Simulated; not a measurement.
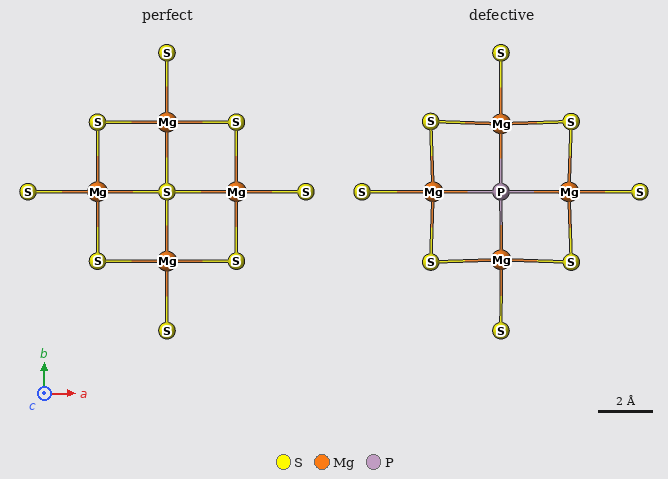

Left: perfect MgS. Right: the same region with one point defect, after relaxing the atoms in a supercell of 64 sites. Style: ball-and-stick. Shown: the atoms within 5.4 Å of one point, in a slice 4.2 Å thick across the line of sight, along the c axis.

These are results of DFT, PBEsol, PAW, plane waves, not measurements. Set-up: plane-wave cutoff 420 eV; k-point mesh 1 × 1 × 1; mesh shifted by (0.25, 0.25, 0.25); no spin polarisation. Fermi-Dirac smearing of 0.01 eV. A uniform background neutralises the charged cell. The axes drawn are those of the host's conventional cell.

**Which defect is it?**

A sulfur atom is replaced by phosphorus.

The charge state of the cell is −1.

**What does the relaxation do around it?**

In the host the S atom has 6 Mg at 2.59 Å; the P atom ends with 6 Mg at 2.53 Å. Of the host's atoms, a magnesium atom moves furthest from its site, by 0.06 Å.

Limits of the set-up: the cell is charged, on a uniform background, and energies carry no finite-size correction.

The PBEsol relaxation behind this (64 atoms in its input) took 2.9 s (wall time) on one NVIDIA GB200 GPU, with 8 threads of Arm Neoverse V2. The machine was shared with other jobs. The program was a development build.
